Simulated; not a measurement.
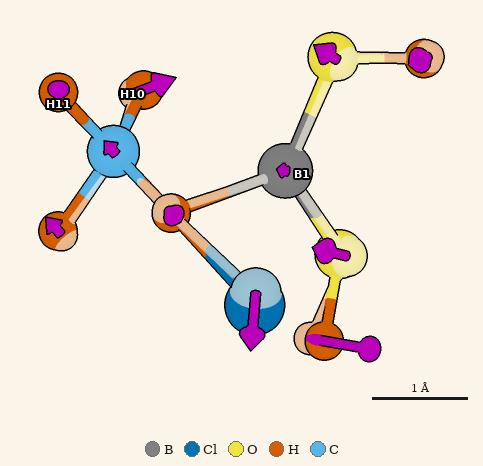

This is a constrained relaxation of CH₆BClO₂. The starting structure is drawn faded, the final one solid; purple arrows show the displacements, magnified 5 times. The two geometries are superimposed by the best rigid fit.

The picture is a ball-and-stick view, seen face on.

The reaction that was planned forms B1–C6, Cl2–H5 and breaks B1–Cl2, H5–C6 (atoms numbered from 1 in input order).

Theory: RKS PBE0-D4/def2-SVP.

Input
```yaml
crystal:
  periodic: [false, false, false]
  atoms:
    - {symbol: B, position_ang: [-0.460800, 0.395400, 0.199800]}
    - {symbol: Cl, position_ang: [1.200500, 1.787100, -0.836500]}
    - {symbol: O, position_ang: [-1.492800, 0.541300, -0.643400]}
    - {symbol: O, position_ang: [-0.477700, 0.732200, 1.495100]}
    - {symbol: H, position_ang: [0.958800, 0.132300, -0.353900]}
    - {symbol: C, position_ang: [0.606400, -1.071900, -0.034600]}
    - {symbol: H, position_ang: [-1.344600, 0.420100, -1.578400]}
    - {symbol: H, position_ang: [-1.059300, 1.452000, 1.737500]}
    - {symbol: H, position_ang: [0.683000, -1.514100, -1.025700]}
    - {symbol: H, position_ang: [-0.140200, -1.651400, 0.510100]}
    - {symbol: H, position_ang: [1.526800, -1.223000, 0.529800]}
basis:
  gaussian: {orbitals: def2-SVP}
hamiltonian: {xc: pbe0, dispersion: d4}
relax: {f_tol: 0.04, max_steps: 150, escape_saddle: false, constraints: [{distance: [0, 5]}, {distance: [1, 4]}, {distance: [0, 1]}, {distance: [4, 5]}]}
```

Command:
```bash
dft run in.yaml --threads 8 --pin off --events-out ev --progress --plain --max-ram 19148MiB
```

Question: Which element moves most?

Answer: Hydrogen: up to 0.31 Å, against 0.16 Å for chlorine.

Question: What happened in the run?

Answer: The energy falls by 2.57 kcal/mol in 6 geometry steps. Largest force component left free by the constraints: 0.66 eV/Å at the start, 0.023 eV/Å at the end. H7 moves most after the best rigid fit: 0.31 Å. By element the largest moves are H 0.31 Å, Cl 0.16 Å, O 0.12 Å, C 0.04 Å, B 0.03 Å. Among the contacts that change: B1–H5 1.546 → 1.492 Å, B1–O3 1.341 → 1.355 Å, C6–H10 1.091 → 1.102 Å, O3–H7 0.954 → 0.965 Å. Among the angles between lasting bonds that change: H5–C6–H10 143.5° → 135.2°, B1–O3–H7 118.9° → 111.6°, B1–O4–H8 116.2° → 111.5°. Among other motions, groups turn about B1–O3 by about 30°.

Run time: the PBE0-D4/def2-SVP run behind this (11 atoms in its input) took 8.5 s of wall time on 8 threads of Arm Neoverse V1. The host was shared, and the program was a development build.
